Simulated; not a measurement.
# Structure: 2H-MoSTe monolayer

2H-MoSTe monolayer; a = 3.327 Å in the plane. Cell and atoms were relaxed with PBE with D3(BJ) dispersion.

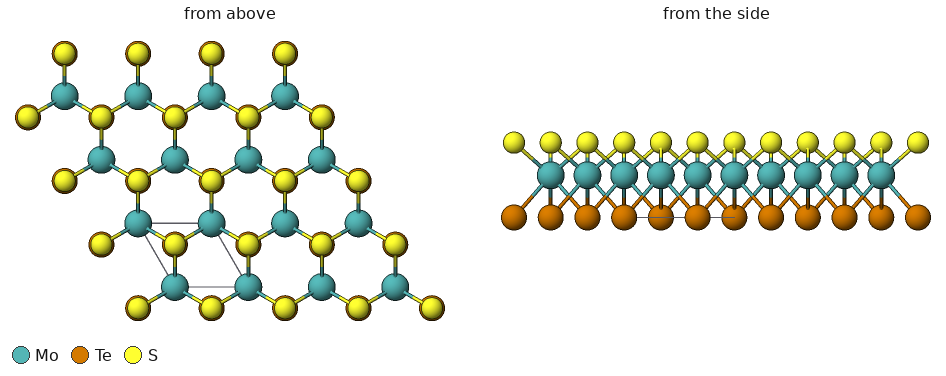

From bottom to top the planes hold Te, Mo, S, and the layer measures 3.39 Å from the lowest to the highest nuclei. Around each Mo lie three Te and three S, at the corners of a distorted trigonal prism, three at 2.42 Å and three at 2.71 Å. Seen from above, the lower neighbours of Mo hide right under the upper ones, as in any trigonal prism that stands upright.

Run time: 84 s on 2 threads of Arm Neoverse N1, shared host (cell relaxation, PBE-D3(BJ), TeMoS, 3 atoms, k-mesh 12×12×1, cutoff 420 eV).
